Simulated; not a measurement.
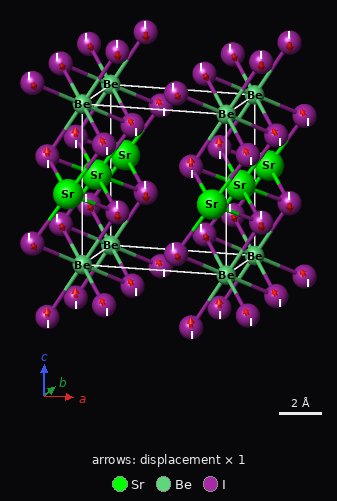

A relaxation of crystalline SrBeI4 (built on the CaPbI4-10 type type). The starting structure is drawn; red arrows show the displacements (the part carried along by the change of the cell is left out), at their true length.

A ball-and-stick model of the cell of the calculation, seen slightly off an axis.

Level of theory: DFT, PBEsol, plane waves, PAW. Settings: plane-wave cutoff 420 eV; k-point mesh 4 × 6 × 4; occupations fermi dirac; smearing width 0.03 eV; no spin polarisation; cell and atoms relaxed; force threshold 0.01 eV/Å; at most 120 steps.

Which element moves most?

Iodine: up to 0.50 Å, against 0.00 Å for strontium.

What did the optimiser do to the structure, and how much energy did it gain?

The energy falls by 290 meV per atom in 7 accepted moves (8 points after the start). The largest force component goes from 1.3 to 0.0053 eV/Å. Pressure: −1.91 GPa at the start and 0.00 GPa at the end. At 1 point the geometry stayed and the basis and grid were re-selected for the new cell (energy shift of 0.5 meV per atom at most each time). The largest moves relative to the cell, 0.50 Å, are those of I atoms. Sr and Be stay in place. The volume changes by −13.8 %, with a 7.203 → 6.866 Å (−4.7 %), b 4.502 → 4.126 Å (−8.4 %), c 7.862 → 7.755 Å (−1.4 %), β 90.2° → 91.3°. Among the contacts that change: Be–I 3.202 → 2.708 Å, Be–I 3.197 → 2.771 Å, I–Sr 3.114 → 3.217 Å. Bond angles that change, for instance: I–Sr–I 89.8° → 76.4°, I–Sr–I 90.2° → 103.6°, I–Sr–I 92.5° → 80.2°. The space group stays P2/m (No. 10).

Limits of the set-up: without a dispersion correction the spacing of layers or molecules that only dispersion holds together is unreliable.

Timing: the PBEsol relaxation behind this (6 atoms in its input) took 1.7 min (wall time) on 2 threads of Arm Neoverse V2, with a peak memory of 0.72 GiB. Launch command: `dft run input.yaml --threads 2 --pin off --max-ram 2211MiB --backend cpu --events-out ev --progress --plain --runs-dir out`. The host was shared with other jobs. The program was a development build.
